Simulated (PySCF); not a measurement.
Spin–spin coupling calculation, with input and output: C6H15N

The run: spin–spin coupling calculation of C6H15N, SMILES CCN(CC)CC. Method and program: B3LYP/pcSseg-1 H:pcJ-1 indirect spin-spin coupling, non-relativistic, gas phase (PySCF 2.14.0).

The geometry comes from this level: PBE0-D3(BJ)/def2-SVP.

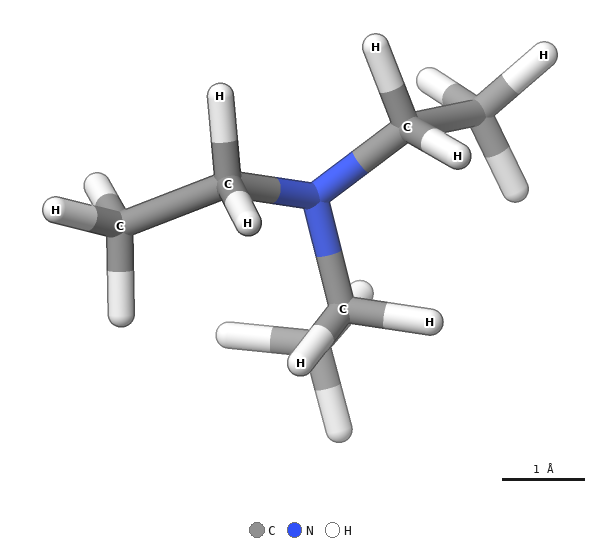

*The structure (stick view, seen at a tilt).*

Results in brief:

| quantity | value |
| --- | --- |
| outcome | converged |
| total energy | −292.406094 hartree |
| HOMO | −5.68 eV |
| LUMO | 1.21 eV |
| dipole moment | 0.51 D |
| hardware | 1 CPU thread, shared host |
| wall time | 53 s |
| peak memory | 1.2 GiB |

Input file:
```
{"job": {"xc": "B3LYP", "basis": {"default": "pcSseg-1", "H": "pcJ-1"}, "nuclei": ["H", "F", "P", "Si", "B"], "kind": "j"}, "charge": 0, "multiplicity": 1}
C      2.184541    -0.812057    -1.016940
C      0.986653    -1.334052    -0.242976
N     -0.063339    -0.351535    -0.087082
C     -1.356118    -0.919283     0.226883
C     -2.511304     0.020230    -0.070938
C      0.303700     0.787390     0.741704
C      0.371555     2.099899    -0.024019
H      1.869898    -0.441967    -2.004110
H      2.686224     0.014748    -0.491502
H      2.929445    -1.609099    -1.160548
H      1.330011    -1.737704     0.739216
H      0.561021    -2.191559    -0.788769
H     -1.418041    -1.253449     1.289966
H     -1.476630    -1.829523    -0.382523
H     -3.473490    -0.475559     0.127090
H     -2.475559     0.927486     0.551122
H     -2.487230     0.333142    -1.125502
H      1.278157     0.595062     1.227606
H     -0.413610     0.886393     1.577718
H      1.112533     2.041324    -0.834921
H      0.651099     2.933847     0.639776
H     -0.599925     2.335654    -0.482937
```

The first line tells a small driver script what to run in PySCF; the rest is the geometry in Å.

Launched with:
```bash
OMP_NUM_THREADS=1 python <driver script> task.json out
```

What the program printed:
```
coarse grid: 16880 points
cycle   1  E = -292.2753429244  dE =  3.692e-01  |g| = 5.183e-01  |ddm| = 3.362e+00
cycle   2  E = -292.2335204209  dE =  4.182e-02  |g| = 6.603e-01  |ddm| = 1.247e+00
cycle   3  E = -292.3475531116  dE = -1.140e-01  |g| = 7.527e-02  |ddm| = 8.039e-01
cycle   4  E = -292.3484196000  dE = -8.665e-04  |g| = 4.002e-02  |ddm| = 1.080e-01
cycle   5  E = -292.3487494503  dE = -3.299e-04  |g| = 5.633e-03  |ddm| = 4.101e-02
cycle   6  E = -292.3487552467  dE = -5.796e-06  |g| = 1.710e-03  |ddm| = 6.068e-03
final grid: 158824 points
cycle   7  E = -292.4060783689  dE = -7.076e-05  |g| = 7.858e-03  |ddm| = 3.835e-02
cycle   8  E = -292.4060690414  dE =  9.327e-06  |g| = 9.858e-03  |ddm| = 1.551e-02
cycle   9  E = -292.4060941319  dE = -2.509e-05  |g| = 5.256e-04  |ddm| = 9.025e-03
cycle  10  E = -292.4060941697  dE = -3.784e-08  |g| = 3.499e-04  |ddm| = 9.053e-04
cycle  11  E = -292.4060941939  dE = -2.415e-08  |g| = 6.353e-05  |ddm| = 3.500e-04
cycle  12  E = -292.4060941946  dE = -7.446e-10  |g| = 1.914e-05  |ddm| = 8.160e-05
```

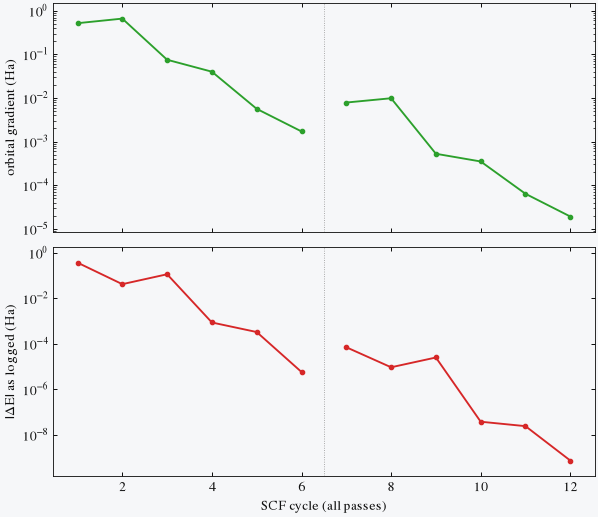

*Convergence of the self-consistent field: orbital gradient and size of the energy change against the SCF cycle. The dotted line marks the change from a coarse to the final integration grid.*

The first 6 cycles use a coarse grid, the final grid takes over at cycle 7, and the field converges after 12 cycles in all.

```
converged SCF energy = -292.4060941946

Indirect spin-spin couplings (Hz)
  i      j    bonds     total        FC       PSO       DSO        SD
  7 H    8 H    2    -13.208   -13.121     2.148    -2.235         -
  7 H    9 H    2    -13.716   -13.560     2.378    -2.534         -
  7 H   10 H    3     15.017    15.422     2.274    -2.678         -
  7 H   11 H    3      4.482     4.574     0.236    -0.328         -
  7 H   19 H    6      0.301     0.056    -1.392     1.638         -
  8 H    9 H    2    -14.877   -14.780     2.261    -2.358         -
  8 H   10 H    3      5.136     5.234     0.239    -0.337         -
  8 H   11 H    3     16.745    17.161     2.255    -2.671         -
  8 H   12 H    5     -0.158    -0.002     0.802    -0.958         -
  8 H   13 H    5     -0.215    -0.026     1.018    -1.207         -
  8 H   18 H    5     -0.158    -0.011     0.800    -0.947         -
  8 H   19 H    6      0.297    -0.028    -1.773     2.098         -
  9 H   10 H    3      1.981     2.058     0.213    -0.290         -
  9 H   11 H    3      4.138     4.225     0.175    -0.263         -
  9 H   17 H    5     -0.182    -0.078     0.464    -0.568         -
  9 H   18 H    5     -0.345    -0.133     1.198    -1.409         -
  9 H   21 H    6     -0.186    -0.014     0.941    -1.113         -
 10 H   11 H    2    -13.288   -13.257     1.540    -1.571         -
 10 H   12 H    4      0.248     0.168    -0.708     0.788         -
 10 H   13 H    4     -0.187    -0.090     0.274    -0.371         -
 10 H   15 H    5     -0.159    -0.003     0.800    -0.956         -
 11 H   12 H    4     -0.184    -0.088     0.265    -0.361         -
 11 H   13 H    4     -0.150    -0.604    -2.367     2.820         -
 11 H   15 H    5     -0.215    -0.026     1.018    -1.208         -
 11 H   18 H    4      0.577     0.828     1.472    -1.723         -
 12 H   13 H    2    -13.272   -13.241     1.540    -1.571         -
 12 H   14 H    3      1.984     2.061     0.213    -0.290         -
 12 H   15 H    3      5.151     5.249     0.235    -0.332         -
 12 H   16 H    3     15.035    15.440     2.274    -2.678         -
 13 H   14 H    3      4.163     4.250     0.172    -0.259         -
 13 H   15 H    3     16.757    17.173     2.254    -2.670         -
 13 H   16 H    3      4.470     4.562     0.235    -0.328         -
 13 H   17 H    4      0.618     0.869     1.479    -1.730         -
 14 H   15 H    2    -14.868   -14.771     2.260    -2.356         -
 14 H   16 H    2    -13.742   -13.587     2.375    -2.530         -
 14 H   17 H    5     -0.343    -0.131     1.203    -1.416         -
 14 H   18 H    5     -0.181    -0.076     0.466    -0.571         -
 14 H   19 H    6     -0.187    -0.014     0.942    -1.115         -
 15 H   16 H    2    -13.172   -13.084     2.147    -2.235         -
 15 H   17 H    5     -0.160    -0.011     0.806    -0.955         -
 15 H   21 H    6      0.293    -0.041    -1.811     2.145         -
 16 H   21 H    6      0.303     0.053    -1.413     1.663         -
 17 H   18 H    2    -16.827   -16.844     1.331    -1.314         -
 17 H   19 H    3      5.486     5.568     0.201    -0.283         -
 17 H   20 H    3      2.533     2.600     0.151    -0.219         -
 17 H   21 H    3     16.305    16.698     2.217    -2.610         -
 18 H   19 H    3     16.272    16.664     2.218    -2.611         -
 18 H   20 H    3      2.530     2.596     0.148    -0.215         -
 18 H   21 H    3      5.450     5.534     0.204    -0.288         -
 19 H   20 H    2    -13.628   -13.511     2.322    -2.439         -
 19 H   21 H    2    -14.221   -14.145     2.123    -2.199         -
 20 H   21 H    2    -13.647   -13.531     2.319    -2.435         -
```

Hardware used: one thread of Arm Neoverse V2. The machine was shared with other jobs.
